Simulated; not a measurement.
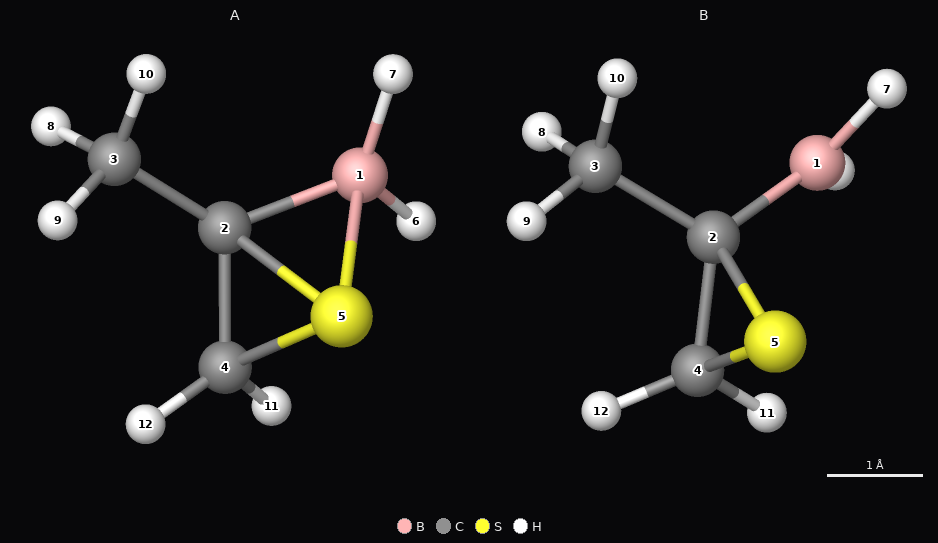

Two geometries of C3H7BS (coarse preliminary run), drawn at one scale. One is the start of a relaxation, the other its converged end. Style: ball-and-stick. Shown at a tilt.

Method: RKS PBE-D4/def2-SVP. Settings: force threshold 0.03 eV/Å; at most 200 steps.

Q: Which of the two is the end point?

A: Structure A is the relaxed one. The start comes from a force field. The largest move after the best rigid fit is that of H6, 0.86 Å. Largest moves by element: H 0.86 Å, S 0.65 Å, C 0.30 Å, B 0.24 Å. Some distances before and after: B1–S5 2.839 → 2.092 Å, C4–H11 1.185 → 1.104 Å, C4–S5 1.804 → 1.857 Å, C2–C4 1.430 → 1.482 Å. Bond angles that change, for instance: B1–C2–S5 113.5° → 73.7°, B1–C2–C4 120.5° → 108.2°, B1–C2–C3 117.3° → 129.2°. After 10 geometry steps the energy has fallen by 23.4 kcal/mol. The largest force component goes from 3.4 to 0.014 eV/Å. The run took of the order of 50 core-seconds on a shared host.
